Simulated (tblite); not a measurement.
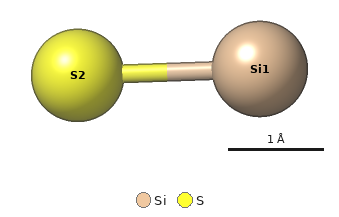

Fig. 1: The input geometry (ball-and-stick view, seen at a tilt; atoms are numbered from 1 in the order of the input).

**Single-point calculation of SiS**

The run: single-point calculation of SiS (silylene, thioxo-), SMILES [Si-]#[S+]. Method and program: GFN2-xTB, U-SCC (tblite 0.8.0).

**Input file (job.py)**
```python
import json
import numpy as np
from tblite.interface import Calculator
from tblite.interface import symbols_to_numbers

geometry = """
Si     0.000000     0.000000     0.000000
S      0.000000     0.000000     1.929321
"""
lines = [l.split() for l in geometry.strip().splitlines()]
symbols = [l[0] for l in lines]
numbers = np.array(symbols_to_numbers(symbols))
positions = np.array([l[1:4] for l in lines], float) / 0.52917721

xtb = Calculator("GFN2-xTB", numbers, positions, charge=0, uhf=0)
xtb.set("temperature", 500 * 3.166811563e-6)
xtb.add("spin-polarization", 1.0)
sp = xtb.singlepoint()

print(f"E(total): {sp.get('energy') * 2625.4996:.8f} kJ/mol")
eps = np.atleast_2d(sp.get("orbital-energies")) * 27.211386
occ = np.atleast_2d(sp.get("orbital-occupations"))
filled = occ.sum(axis=0) if eps.shape[0] == 1 else occ[0]
homo = np.nonzero(filled > 0.5)[0].max()
print(f"HOMO {eps[0, homo]:.4f} eV")
if homo + 1 < eps.shape[1]:
    print(f"LUMO {eps[0, homo + 1]:.4f} eV, gap {eps[0, homo + 1] - eps[0, homo]:.4f} eV")
mu = sp.get("dipole") * 2.541746
print(f"Dipole moment: {np.linalg.norm(mu):.4f} D, components " + " ".join(f"{c:.4f}" for c in mu))
q = sp.get("charges")
print("Charges:", " ".join(f"{s}{i + 1}={c:+.4f}" for i, (s, c) in enumerate(zip(symbols, q))))
out = {k: np.asarray(sp.get(k)).tolist() for k in ("energy", "gradient", "charges", "dipole", "orbital-energies", "orbital-occupations")}
out.update(symbols=symbols, positions=(positions * 0.529177210903).tolist())
json.dump(out, open("results.json", "w"))
```

Command:
```bash
python job.py
```

**Output**
```
------------------------------------------------------------
  cycle        total energy    energy error   density error
------------------------------------------------------------
      1     -4.755469505706  -4.7939807E+00   3.6581440E-01
      2     -4.886525577135  -1.3105607E-01   4.0407483E-01
      3     -4.955516508990  -6.8990932E-02   3.1374125E-01
      4     -4.832194601490   1.2332191E-01   2.6440862E-01
      5     -4.953407156870  -1.2121256E-01   5.6302534E-02
      6     -4.957712230038  -4.3050732E-03   1.6651245E-02
      7     -4.957719764499  -7.5344605E-06   1.2522723E-02
      8     -4.958037980988  -3.1821649E-04   4.0816692E-03
      9     -4.958035830668   2.1503200E-06   1.9924939E-03
     10     -4.958038043429  -2.2127611E-06   6.8699421E-04
     11     -4.958039029373  -9.8594341E-07   3.2978290E-04
     12     -4.958039366419  -3.3704588E-07   1.1417825E-05
------------------------------------------------------------

 total:                                   0.003 sec
E(total): -13017.33037332 kJ/mol
HOMO -9.9492 eV
LUMO -7.0370 eV, gap 2.9123 eV
Dipole moment: 4.1573 D, components -0.0000 -0.0000 -4.1573
Charges: Si1=+0.3723 S2=-0.3723
```

**Results in brief**

```csv
quantity,value
outcome,converged
total energy,−4.958039 hartree
basis functions,18
largest force,2.912 eV/Å
HOMO,−9.95 eV
LUMO,−7.04 eV
dipole moment,4.16 D
hardware,"1 thread of Intel Xeon @ 2.50GHz (Skylake/Cascade Lake), 128 GiB of memory available, shared host"
peak memory,0.11 GiB
```

**Notes**

Settings chosen away from the usual ones: etemp; spinpol.

The tblite run behind this (2 atoms in its input) took 0.16 s of wall time on one thread of Intel Xeon Platinum 8259CL (Skylake/Cascade Lake). The machine was shared, so the time is rough.
